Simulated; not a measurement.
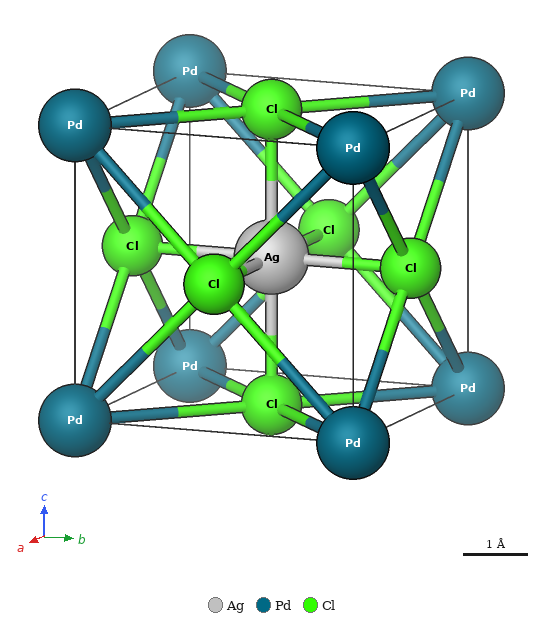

*The input geometry (ball-and-stick view of the cell of the calculation, seen slightly off an axis). An atom can appear more than once, as a periodic image.*

## Run report: AgPdCl$_{3}$, single-point calculation

The run: single-point calculation of AgPdCl$_{3}$ (Pm-3m, 5 atoms in the cell). Method and program: DFT PBE, scalar-relativistic, plane waves, PAW, spin-polarised.

The structure was made by swapping elements on the sites of another compound; it need not be a known phase. It belongs to a series of runs on one base structure; here: cubic perovskite type (Pm-3m, No. 221). Figures and captions count atoms from 1; the log counts them from 0 in places.

Input
```yaml
crystal:
  lattice:
    - [4.7279068565, 0.0, 0.0]
    - [0.0, 4.7279068565, 0.0]
    - [0.0, 0.0, 4.7279068565]
  atoms:
    - { symbol: Ag, position: [0.5, 0.5, 0.5], spin: 1.0 }
    - { symbol: Pd, position: [0.0, 0.0, 0.0], spin: 1.0 }
    - { symbol: Cl, position: [0.0, 0.5, 0.5] }
    - { symbol: Cl, position: [0.5, 0.0, 0.5] }
    - { symbol: Cl, position: [0.5, 0.5, 0.0] }
basis:
  ecutwfc: 420
kpoints:
  mp_grid: { grid: [4, 4, 4] }
hamiltonian:
  xc: pbe
scf:
  occupations: { method: gaussian, width: 0.1 }
  lower_state_search: "off"
output:
  forces: true
  stress: true
  eigenvalues: true
  populations: true
magnetization:
  spin_polarized: true
```

Hardware: 1 thread of Arm Neoverse V1, 24 GiB of memory available, shared host.

Run as:
```bash
dft run input.yaml --threads 1 --pin off --max-ram 2560MiB --backend cpu --events-out ev --progress --plain --runs-dir out
```

Output
```
Engine: dft, aarch64-unknown-linux-gnu
Pseudopotentials: kind: paw
Pseudopotential: Ag, paw, valence charge 19, recommended cutoff 420 eV (normal), Ag.paw
Pseudopotential: Pd, paw, valence charge 18, recommended cutoff 420 eV (normal), Pd.paw
Pseudopotential: Cl, paw, valence charge 7, recommended cutoff 420 eV (normal), Cl.paw
Functional definition: PBE
  parameter kappa = 0.804
  parameter beta = 0.06672455060314922
  exchange = pbe_x(kappa = kappa, mu = beta*pi^2/3)
  correlation = pbe_c(beta = beta)
Crystal: 5 atoms, lattice volume = 105.683 Å³
Basis set: ecut = 420 eV, 2103 PW (Γ), exchange–correlation on 64×64×64 points (8 copies of the dense FFT grid, shifted against one another)
Bands: 36, of which v1, the nominal top of the filled ones, is band 29 counted from 1 (28 counted from 0)
Symmetry: 48 space group operations
Space group: Pm-3m (ITA 221), of the structure as read, at distance tolerance 4.7e-5 Å
Magnetic group: BNS 221.92 (UNI 1594), of the structure as read, at distance tolerance 4.7e-5 Å
k-points: 10 of 64
Non-local potential: Ag, projectors of the file, l = 0: 3, l = 1: 2, l = 2: 2, l = 3: 1
Non-local potential: Pd, projectors of the file, l = 0: 2, l = 1: 2, l = 2: 2, l = 3: 1
Non-local potential: Cl, projectors of the file, l = 0: 2, l = 1: 2, l = 2: 2
PAW form: soft (Blöchl's): semilocal exchange-correlation on the pseudo side does not see the compensation charge
PAW one-centre angular grid: Ag, 590 points (default); XC on 64 Gauss nodes
PAW one-centre angular grid: Pd, 590 points (default); XC on 64 Gauss nodes
PAW one-centre angular grid: Cl, 110 points (default); XC on 64 Gauss nodes
Initial density: superposition of atomic densities (chi_scale 0.1, normalization cell, long waves kept (reshape's long-wave potential 0.00 eV rms))
Starting moments: Σ|m| = 2 μB on 2 of 5 sites
Initial wavefunctions: pseudopotential atomic-orbital guess
Functional: x = pbe(κ = 0.804, μ = 0.2195149727645171), c = pbe(β = 0.06672455060314922)
SCF iter   1: F=—  HF=-17800.839764 eV  |F-HF|=—  |Δ(HF+E_count)|=         —  Δρ=5.64e-2 (↑1.13e-2 ↓5.64e-2)  dr2=6.59e0  dr2_m=8.31e-1  M=1.656 μB ∫|m|=1.671 μB  β_m=0.30  ethr=3.10e-3  ⟨swp⟩=6.1  Hψ=2830  notcnv=0  defer=1
preconditioner: auto → Kerker (q_TF=auto, 2.469 Å⁻¹)  [metal: Δε(μ)=0.022 eV  Ē_g=10.562 eV  σ=0.100 eV  W_gap=0.12  n_scr=26 (ndim 8)  ℏωp=23.4 eV  f_vac=0.025  D(μ)=12.40/eV (n_scr^D=178)]
spin=Collinear: Kerker preconditioning applied to the charge; magnetization (m = ρ↑ − ρ↓) channel mixes plain (no charge-response kernel on spin).
SCF iter   2: F=—  HF=-17800.369342 eV  |F-HF|=—  |Δ(HF+E_count)|=   4.70e-1  Δρ=3.24e-2 (↑1.90e-2 ↓3.24e-2)  dr2=6.66e-1  dr2_m=4.88e-1  M=0.906 μB ∫|m|=0.916 μB  β_m=0.30  ethr=3.10e-3  ⟨swp⟩=2.5  Hψ=1365  notcnv=0  defer=32
SCF iter   3: F=—  HF=-17800.339031 eV  |F-HF|=—  |Δ(HF+E_count)|=   3.03e-2  Δρ=1.99e-2 (↑1.46e-2 ↓1.99e-2)  dr2=1.38e-1  dr2_m=2.42e-1  M=0.914 μB ∫|m|=0.939 μB  β_m=0.30  ethr=1.15e-3  ⟨swp⟩=1.9  Hψ=978  notcnv=0  defer=31
SCF iter   4: F=—  HF=-17800.359061 eV  |F-HF|=—  |Δ(HF+E_count)|=   2.00e-2  Δρ=1.27e-2 (↑1.27e-2 ↓1.05e-2)  dr2=4.41e-2  dr2_m=1.21e-1  M=0.934 μB ∫|m|=0.954 μB  β_m=0.30  ethr=2.39e-4  ⟨swp⟩=2.1  Hψ=1188  notcnv=0  defer=32
SCF iter   5: F=—  HF=-17800.372693 eV  |F-HF|=—  |Δ(HF+E_count)|=   1.36e-2  Δρ=8.83e-3 (↑8.15e-3 ↓8.83e-3)  dr2=4.79e-3  dr2_m=6.86e-2  M=0.906 μB ∫|m|=0.923 μB  β_m=0.30  ethr=7.61e-5  ⟨swp⟩=2.1  Hψ=1356  notcnv=0  defer=32
SCF iter   6: F=—  HF=-17800.379396 eV  |F-HF|=—  |Δ(HF+E_count)|=   6.70e-3  Δρ=6.16e-3 (↑6.16e-3 ↓6.15e-3)  dr2=1.20e-3  dr2_m=3.64e-2  M=0.906 μB ∫|m|=0.922 μB  β_m=0.30  ethr=8.25e-6  ⟨swp⟩=2.0  Hψ=1111  notcnv=0  defer=32
SCF iter   7: F=—  HF=-17800.383899 eV  |F-HF|=—  |Δ(HF+E_count)|=   4.50e-3  Δρ=4.56e-3 (↑4.46e-3 ↓4.56e-3)  dr2=7.86e-4  dr2_m=1.95e-2  M=0.906 μB ∫|m|=0.920 μB  β_m=0.30  ethr=2.07e-6  ⟨swp⟩=2.4  Hψ=1235  notcnv=0  defer=32
Mixer restart at iter 7: flushing history
spin-set hold released at iteration 7 (site moments contracting): the magnetisation degrees of freedom join the quasi-Newton model from the next iteration; the mixer history was flushed
SCF iter   8: F=—  HF=-17800.386112 eV  |F-HF|=—  |Δ(HF+E_count)|=   2.21e-3  Δρ=3.41e-3 (↑3.22e-3 ↓3.41e-3)  dr2=2.87e-4  dr2_m=1.05e-2  M=0.906 μB ∫|m|=0.918 μB  β_m=0.65  ethr=1.36e-6  ⟨swp⟩=1.9  Hψ=817  notcnv=0  defer=32
SCF iter   9: F=—  HF=-17800.389075 eV  |F-HF|=—  |Δ(HF+E_count)|=   2.96e-3  Δρ=6.30e-4 (↑1.55e-4 ↓6.30e-4)  dr2=2.68e-4  dr2_m=9.13e-5  M=0.904 μB ∫|m|=0.915 μB  β_m=0.68  ethr=4.96e-7  ⟨swp⟩=2.0  Hψ=1257  notcnv=0  defer=32
SCF iter  10: F=—  HF=-17800.389099 eV  |F-HF|=—  |Δ(HF+E_count)|=   2.41e-5  Δρ=3.47e-4 (↑5.62e-5 ↓3.47e-4)  dr2=3.82e-5  dr2_m=2.76e-5  M=0.904 μB ∫|m|=0.914 μB  β_m=0.84  ethr=4.62e-7  ⟨swp⟩=2.0  Hψ=1169  notcnv=0  defer=32
SCF iter  11: F=—  HF=-17800.389011 eV  |F-HF|=—  |Δ(HF+E_count)|=   8.77e-5  Δρ=9.48e-5 (↑3.44e-5 ↓9.48e-5)  dr2=8.00e-6  dr2_m=2.15e-6  M=0.904 μB ∫|m|=0.914 μB  β_m=0.90  ethr=6.59e-8  ⟨swp⟩=2.0  Hψ=1203  notcnv=0  defer=32
SCF iter  12: F=—  HF=-17800.389013 eV  |F-HF|=—  |Δ(HF+E_count)|=   1.70e-6  Δρ=1.91e-5 (↑1.34e-5 ↓1.91e-5)  dr2=1.15e-6  dr2_m=2.22e-8  M=0.904 μB ∫|m|=0.914 μB  β_m=0.78  ethr=1.38e-8  ⟨swp⟩=2.1  Hψ=1139  notcnv=0  defer=32
SCF iter  13: F=—  HF=-17800.389013 eV  |F-HF|=—  |Δ(HF+E_count)|=   1.56e-7  Δρ=5.46e-6 (↑4.33e-6 ↓5.46e-6)  dr2=1.19e-7  dr2_m=6.58e-9  M=0.904 μB ∫|m|=0.914 μB  β_m=0.89  ethr=1.98e-9  ⟨swp⟩=2.0  Hψ=1225  notcnv=0  defer=32
SCF iter  14: F=-17800.389013 eV  HF=-17800.389013 eV  |F-HF|=1.46e-11  |Δ(HF+E_count)|=   2.24e-8  Δρ=1.37e-6 (↑9.75e-7 ↓1.37e-6)  dr2=6.21e-9  dr2_m=1.97e-10  M=0.904 μB ∫|m|=0.914 μB  ethr=1.72e-10  ⟨swp⟩=8.9  Hψ=2674  notcnv=0
SCF 1 converged in 14 iterations: F = -17800.389013 eV  dr2 = 6.21e-9
  greatest PAW one-centre occupation: 1.000 electrons in one spin orbital (limit 2), on the Ag atom at site 0 (counted from 0), in its partial waves of l = 0
```

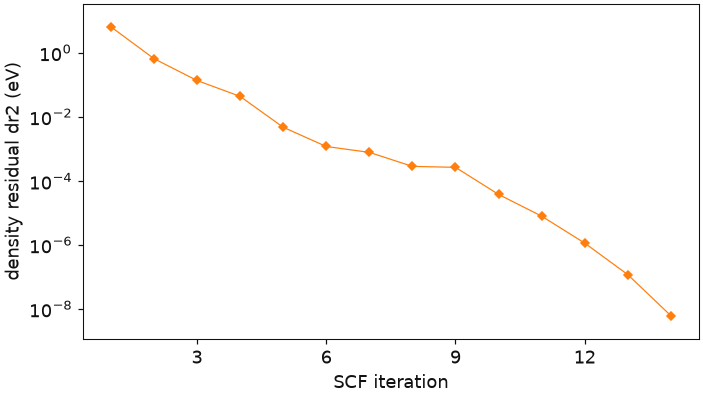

*Convergence of the self-consistent field: density residual dr2 against the SCF iteration.*

The residual falls at every step.

```
SCF converged after 14 iterations
Magnetization: 0.9036 μB (29.4518 up, 28.5482 down)
Absolute magnetization: 0.9137 μB (∫|ρ↑−ρ↓|, with the PAW one-centre terms)
Spin contamination: 0.0023 ħ² per cell (⟨S²⟩ above its minimum at these occupations)
Per-site moments (μB) at R_I (Å): [(0.00396146998110953, 0.9751307891531249), (0.7622982134579089, 1.3790431871079283), (0.037366435326429207, 0.9751307891531249), (0.037366435326429415, 0.9751307891531249), (0.03736643532642917, 0.9751307891531249)]
Free energy (F): -17800.389013 eV
Harris-Foulkes:  -17800.389013 eV  (|F-HF|=1.46e-11)
Internal energy: -17800.349990 eV  (E = F + TS)
E sigma→0 (E₀):  -17800.369502 eV
Entropy (-TS):   -0.039022 eV (-7.804 meV/atom)
Fermi energy:    7.364180 eV
--- Per-component energies (eV) ---
  E_band       = -730.858902
  E_kinetic    = 1527.763711
  E_local      = -6765.142838  (includes V_loc(G=0)·N_el)
  E_nonlocal   = 390.355461
  E_hartree    = 2829.101727
  E_xc         = -671.806076
  E_vxc        = -808.366671  (∫ρ·V_xc dr)
  E_paw        = -9632.440625  (= ΣΔE_a)
  E_vpaw       = -733.670479  (= ΣTr[D̂ρ^β])
  E_aug_tail   = 0.000778  (compensation charges beyond the density's cutoff)
  E_ewald      = -5478.182128
  E_smearing   = -0.039022  (= −TS)
  E_closure    = -0.000000  (closes the sum)
  Σ components = -17800.389013   (vs F -17800.389013, Δ=0.00e0)
--- Forces (eV/Å), atoms counted from 1 ---
  atom   1  Ag     0.00000000    -0.00000000    -0.00000000
  atom   2  Pd    -0.00000000     0.00000000     0.00000000
  atom   3  Cl     0.00000000     0.00000000    -0.00000000
  atom   4  Cl     0.00000000    -0.00000000     0.00000000
  atom   5  Cl    -0.00000000    -0.00000000     0.00000000
  max |Σ_I F_I| component: 8.41e-29 eV/Å
--- Stress (GPa, compression-positive) ---
        9.809505       0.000000       0.000000
        0.000000       9.809505       0.000000
        0.000000       0.000000       9.809505
  P = ⅓ Tr σ = 9.8095 GPa (98.095 kbar)
--- Band table (eV; the first three rows and the last of 20) ---
  k-point 0 ↑: bands = ["-84.5158", "-75.3285", "-48.0084", "-48.0084", "-48.0084", "-41.1356", "-41.1356", "-41.1356", "-8.3194", "-7.2782", "-7.2782", "2.6250", "2.6250", "2.6250", "3.0711", "3.0711", "3.0711", "3.7094", "3.7094", "5.2557", "5.2557", "5.2557", "5.5168", "5.5168", "5.5168", "6.4044", "6.4044", "6.4044", "6.4826", "6.4826", "8.6538", "11.0206", "15.5407", "15.5407", "16.7711", "16.7711"]
  k-point 1 ↑: bands = ["-84.5158", "-75.3284", "-48.0085", "-48.0083", "-48.0083", "-41.1356", "-41.1356", "-41.1356", "-8.1709", "-7.3218", "-7.2708", "1.3806", "2.5718", "2.5718", "2.9926", "2.9926", "3.0770", "3.7129", "4.0782", "4.9167", "5.2423", "5.2423", "5.5703", "5.5703", "5.7998", "6.4016", "6.5616", "6.6748", "6.6748", "6.7823", "9.4972", "12.2671", "14.1007", "15.5521", "15.5521", "16.2836"]
  k-point 2 ↑: bands = ["-84.5158", "-75.3285", "-48.0087", "-48.0084", "-48.0084", "-41.1357", "-41.1356", "-41.1356", "-7.9852", "-7.3986", "-7.2635", "0.6551", "2.5183", "2.5183", "2.9238", "2.9238", "3.0828", "3.7173", "3.8858", "4.6665", "5.1955", "5.1955", "5.6886", "5.6886", "6.1866", "6.3988", "6.6214", "6.9104", "6.9104", "6.9904", "10.7701", "12.4876", "14.4215", "14.9908", "14.9908", "17.1814"]
  k-point 9 ↓: bands = ["-84.5120", "-74.7901", "-48.0050", "-48.0050", "-48.0050", "-40.5766", "-40.5766", "-40.5766", "-7.3041", "-7.3041", "-7.3041", "0.4480", "0.7431", "0.7431", "1.8426", "1.8426", "1.8426", "5.1899", "5.1899", "5.1899", "6.2754", "6.2754", "6.2754", "7.0192", "7.0192", "7.0290", "7.0290", "7.0290", "8.9288", "8.9288", "9.2680", "14.4040", "14.4040", "14.4040", "16.1569", "16.1569"]
--- Löwdin populations: 5 sites ---
  site symbol       q [e]    m [muB]
     0     Ag     18.0689     0.0029
     1     Pd     17.2229     0.7462
     2     Cl      7.4672     0.0495
     3     Cl      7.4672     0.0495
     4     Cl      7.4672     0.0495
  spilling = 0.005284 (of n_electrons = 58.000000)
```

File populations.tsv
```
# site	symbol	l	j	q_up	q_dn
# orbitals = lowdin
# n_electrons = 58.000000
# spilling = 0.005284
0	Ag	0_4S	-	0.997204	0.997199
0	Ag	0_5S	-	0.274717	0.275309
0	Ag	1_4P	-	2.998959	2.998951
0	Ag	2_4D	-	4.764998	4.761522
1	Pd	0_4S	-	0.999568	0.999566
1	Pd	1_4P	-	2.999729	2.999736
1	Pd	2_4D	-	4.985268	4.239036
2	Cl	0_3S	-	0.966647	0.966291
2	Cl	1_3P	-	2.791744	2.742565
3	Cl	0_3S	-	0.966647	0.966291
3	Cl	1_3P	-	2.791744	2.742565
4	Cl	0_3S	-	0.966647	0.966291
4	Cl	1_3P	-	2.791744	2.742565
```

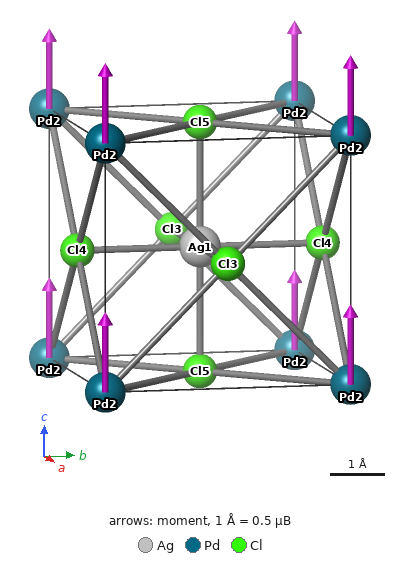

*Magnetic moments of the sites as pink arrows (ball-and-stick view of the cell of the calculation, seen slightly off an axis; atoms are numbered from 1 in the order of the input); small moments hardly show. The run is collinear, so the axis drawn is arbitrary.*

Site moments: Pd2 (0.76 μB). They are counted near the atoms and needn't add up to the moment of the cell.

Summary

```tsv
quantity	value
outcome	converged
space group (tolerance 0.01 Å)	Pm-3m (221)
electrons treated	58
free energy	−17800.3890 eV
Fermi energy	7.364 eV
gap on the k-point mesh	none (metallic)
net moment of the cell	0.90 μB
integrated absolute moment	0.91 μB
pressure	9.81 GPa
largest force (length of the vector)	under 0.001 eV/Å
wall time	7.5 s
peak memory	0.38 GiB
```

Notes

The cell is under a pressure of 9.8 GPa at this level, so it is not at its equilibrium volume.
